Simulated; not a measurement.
**CH₈N₃Ta (SMILES [CH3][Ta](=[NH])([NH2])[NH2]): density, localisation and related maps**

Input file:

```
crystal:
  periodic: [false, false, false]
  atoms:
    - symbol: C
      position_ang: [-1.390028, 0.714590, -0.967544]
    - symbol: N
      position_ang: [-0.552399, -0.857071, 1.647214]
    - symbol: "N"
      position_ang: [1.249534, -1.356790, -0.788630]
    - symbol: N
      position_ang: [1.225430, 1.552704, 0.968055]
    - symbol: Ta
      position_ang: [0.225063, -0.031437, 0.290095]
    - symbol: H
      position_ang: [-2.035482, 1.420519, -0.418359]
    - symbol: H
      position_ang: [-0.989376, 1.246275, -1.851317]
    - symbol: H
      position_ang: [-2.028448, -0.106774, -1.333963]
    - symbol: H
      position_ang: [-1.043984, -1.316937, 2.402098]
    - symbol: H
      position_ang: [1.885605, -1.107079, -1.543982]
    - symbol: H
      position_ang: [1.306947, -2.358938, -0.632076]
    - symbol: H
      position_ang: [1.270573, 1.881804, 1.928155]
    - symbol: H
      position_ang: [1.860785, 2.111463, 0.400966]
basis:
  gaussian: {orbitals: def2-SVPD}
hamiltonian: {xc: {name: PBE0}}
output: {forces: true, orbitals: {seedname: orbitals}}
```

Command:

```sh
dft run input.yaml --threads 2 --pin off --max-ram 6090MiB --events-out events.jsonl --progress --plain --runs-dir runs
```

Geometry: PBE0-D4/def2-SVP; core potentials replace the inner electrons of Ta.

The calculation used isolated molecule in a Gaussian basis; Kohn-Sham density functional theory, functional PBE0.

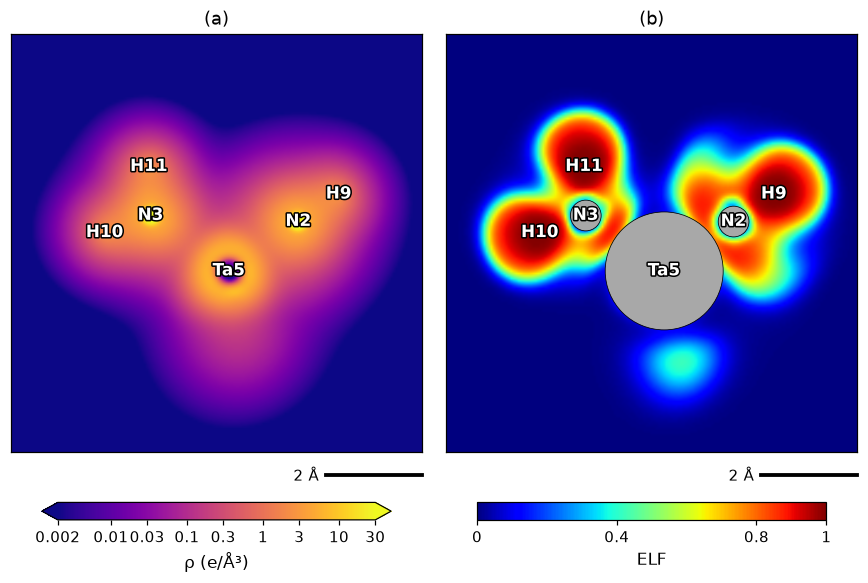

Figure 1. (a) electron density; (b) ELF on the plane of atoms Ta5, N3 and H11. Grey discs cover the atomic cores in the ELF map.

Question: What do the fields say about this system?

Answer:
- The section cuts through N, Ta and H sites.
- Ta–N (1.77 Å): ρ is about 1.5 e/Å³ halfway; the ELF peaks at about 0.75 in the valence shell of N, 0.6 Å from its nucleus, and drops to about 0.30 between the two atoms.
- N–H (1.01 Å): the density is about 2.8 e/Å³ at the midpoint; the ELF climbs to about 1 towards the hydrogen, as it does in any bond to H (a covalent bond by its length).
- Ta–N (1.99 Å): the density is about 0.91 e/Å³ at the midpoint; the ELF peaks at about 0.90 in the valence shell of N, 0.6 Å from its nucleus, and is about 0.25 at the midpoint.

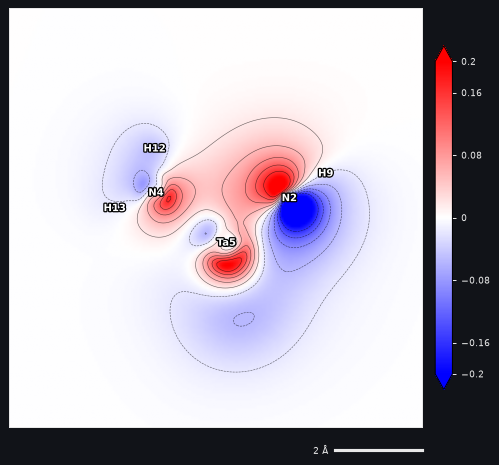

Figure 2. The HOMO on the plane of atoms Ta5, N4 and H12 (values in Å⁻³ᐟ²; the overall sign is arbitrary).

Question: Where does this orbital lie, and at what energy?

Answer: By Hirshfeld shares it lies mainly on N2 (about 35 %), Ta5 (about 20 %), C1 (about 20 %), N3 (about 5 %) and N4 (about 5 %). Its energy is −7.09 eV.

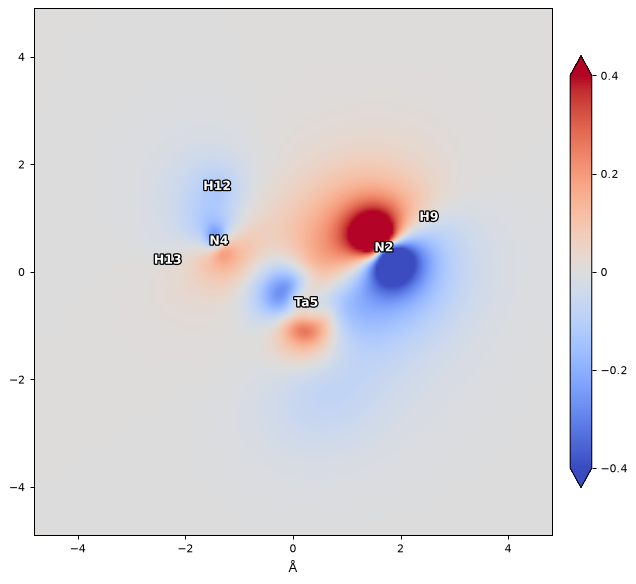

Figure 3. The HOMO−1 on the plane of atoms Ta5, N4 and H12 (values in Å⁻³ᐟ²; the overall sign is arbitrary).

Question: Where does this orbital lie, and at what energy?

Answer: By Hirshfeld shares it lies mainly on N2 (about 40 %), Ta5 (about 20 %), N3 (about 15 %) and N4 (about 15 %); largely a combination of lone pairs on N2, N3 and N4. Its energy is −7.25 eV.

The run behind this (13 atoms in its input) took 8.4 s on 2 threads of virtual AMD Turin (Zen 5). The host was shared with other jobs. The program was a development build.
